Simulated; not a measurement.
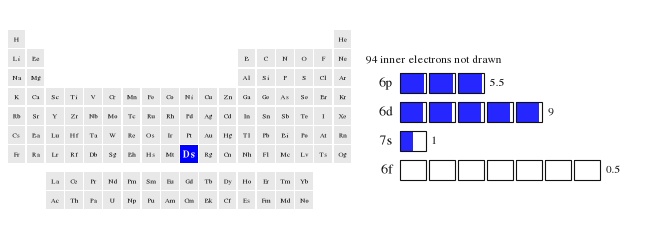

**Figure 1.** Left, the place of darmstadtium in the periodic table; right, the outer shells as the input fills them: a box for each of the 2l + 1 orbitals, shaded by the share of the shell that is filled, with the electron count at the right.

## Atomic calculation for Ds

- system: Ds, configuration [Hg] 5f14 6p5.5 6d9 7s1 6f0.5.
- method: scalar-relativistic Kohn-Sham, PBE, spin-polarised, spherical densities, point nucleus (a radial solver)

### The input
```
Z 110
configuration [Hg] 5f14 6p5.5 6d9 7s1 6f0.5
relativity scalar-relativistic
functional pbe,pbe
spin polarised
nucleus point
c 137.035999084
```

Energies in input and log are in hartree, lengths in bohr.

### Log
```
1s      1   1.0000       -6770.67309441
2s      1   1.0000       -1366.38106249
2p      1   3.0000       -1032.17133298
3s      1   1.0000        -364.03586899
3p      1   3.0000        -274.82947084
3d      1   5.0000        -220.11698012
4s      1   1.0000        -102.81064043
4p      1   3.0000         -74.00824355
4d      1   5.0000         -53.17802312
4f      1   7.0000         -33.53961305
5s      1   1.0000         -26.13166302
5p      1   3.0000         -16.63600974
5d      1   5.0000          -9.13056256
5f      1   7.0000          -2.25235592
6s      1   1.0000          -4.59570461
6p      1   3.0000          -2.13648645
6d      1   5.0000          -0.38733381
7s      1   1.0000          -0.44925675
6f      1   0.5000          -0.01148205
1s      2   1.0000       -6770.67100570
2s      2   1.0000       -1366.37877584
2p      2   3.0000       -1032.16883966
3s      2   1.0000        -364.03425303
3p      2   3.0000        -274.82786179
3d      2   5.0000        -220.11502407
4s      2   1.0000        -102.80795125
4p      2   3.0000         -74.00558842
4d      2   5.0000         -53.17506324
4f      2   7.0000         -33.53679532
5s      2   1.0000         -26.12597066
5p      2   3.0000         -16.63089110
5d      2   5.0000          -9.12450491
5f      2   7.0000          -2.24093595
6s      2   1.0000          -4.57318804
6p      2   2.5000          -2.10227601
6d      2   4.0000          -0.34375599
7s      2   0.0000          -0.87154665
6f      2   0.0000          -0.03448396
Etot -44800.68633325275
Ekin 59343.527352851015
Encl -119492.443358822
Eh 16009.079795913964
Exc -660.8501231957298
err 0.00034844335327474457
it 170
```

### Outcome

- outcome: not converged
- total energy: −44800.6863 hartree
- kinetic energy: 59343.5274 hartree
- electron–nucleus energy: −119492.4434 hartree
- Hartree energy: 16009.0798 hartree
- exchange–correlation energy: −660.850123 hartree
- SCF iterations: 170
- hardware: 1 CPU thread, shared host
- wall time: 4.3 s

### What went wrong

The run did not meet its convergence test in 170 iterations, so its last values are not results.
